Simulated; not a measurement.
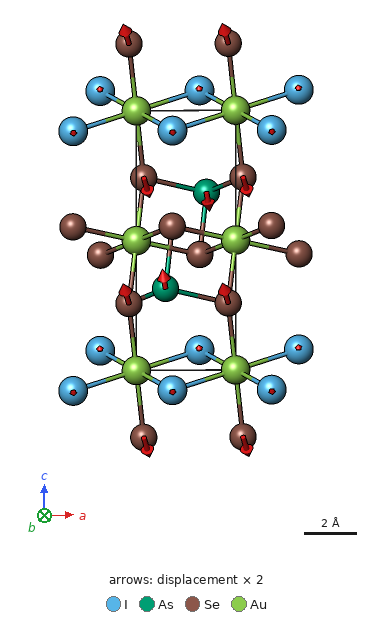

A relaxation of a crystal of AsAuSe₂I (a generated structure, set up in C2/m). The starting structure is drawn; red arrows show the displacements (the part carried along by the change of the cell is left out), 2 times their true length.

A ball-and-stick model of the cell of the calculation, seen along the b axis.

The start is a swapped structure.

The calculation used DFT, PAW plane waves, r2SCAN.

Input
```yaml
crystal:
  lattice:
    - [0.0, 4.042944, 0.0]
    - [6.671124, -2.021472, 0.0]
    - [0.224361, 0.0, -10.120153]
  atoms:
    - { symbol: I, position: [0.36336, 0.72672, 0.9229] }
    - { symbol: I, position: [0.63664, 0.27328, 0.0771] }
    - { symbol: As, position: [0.29385, 0.5877, 0.31524] }
    - { symbol: As, position: [0.70615, 0.4123, 0.68476] }
    - { symbol: Se, position: [0.07442, 0.14884, 0.74199] }
    - { symbol: Se, position: [0.92558, 0.85116, 0.25801] }
    - { symbol: Se, position: [0.3611, 0.7222, 0.55477] }
    - { symbol: Se, position: [0.6389, 0.2778, 0.44523] }
    - { symbol: Au, position: [0.0, 0.0, 0.5] }
    - { symbol: Au, position: [0.0, 0.0, 0.0] }
  symmetry: { tolerance: 0.0003 }
kpoints:
  mp_grid: { grid: [5, 5, 2], shift: [0, 0, 0] }
magnetization:
  spin_polarized: false
scf:
  occupations: { method: gaussian, width: 0.0138 }
  lower_state_search: "off"
hamiltonian:
  pseudopotentials: { kind: paw }
  xc: r2scan
basis:
  ecutwfc: 500
  fft_grid_basis: typed
relax:
  max_steps: 40
  cell: { p_target: 0.0 }
output:
  forces: true
  stress: true
  eigenvalues: true
  populations: true
  elf: true
  write_potential: true
  volumetric_format: npy
  dos:
    e_range: [-12, 8]
    de: 0.05
    projected: { site_lists: { As: [As], Au: [Au], I: [I], Se: [Se] } }
  bader: false
checkpoint:
  read: saved_state
```

Command:
```bash
dft run input.yaml --threads 2 --pin off --max-ram 3584MiB --backend cpu --events-out ev --progress --plain --runs-dir out
```

**What did the optimiser do to the structure, and how much energy did it gain?**

The largest moves relative to the cell, 0.57 Å, are those of Se5 and Se6. Se6 goes along [−1 −2 1]. Largest moves by element: Se 0.57 Å, As 0.44 Å, I 0.12 Å. Au stays in place. The drawn cell changes as follows: a 4.043 → 3.955 Å (−2.2 %), b 6.971 → 6.915 Å (−0.8 %), c 10.123 → 10.781 Å (+6.5 %), α 88.8° → 95.3°, γ 106.9° → 106.6°; the volume changes by +3.0 %. Near-neighbour distances that change, for instance: Se5–Au10 2.773 → 3.563 Å, As3–Se7 2.604 → 2.404 Å, Se5–Au9 2.663 → 2.506 Å, As3–Se6 2.732 → 2.628 Å. Bond angles that change, for instance: Au9–Se8–Au9 92.9° → 87.8°, Se7–Au9–Se8 87.1° → 92.2°, Se7–Au9–Se7 92.9° → 87.8°. The space group stays C2/m (No. 12). Over 12 accepted moves (14 points after the start) the energy falls by 78.6 meV per atom. Largest force component: 1.1 eV/Å at the start, 0.004 eV/Å at the end. The pressure goes from −3.59 to 0.01 GPa. The line search rejected the trial step at point 10 of the run, counted from 0. The SCF was repeated once at an unchanged geometry on a basis and grid sized afresh for the cell, which shifted the energy by 0.3 meV per atom at most. Cost: 5.3 min on 2 threads of Intel(R) Xeon(R) 6975P-C (Granite Rapids), on a shared host, peak memory 1.6 GiB.
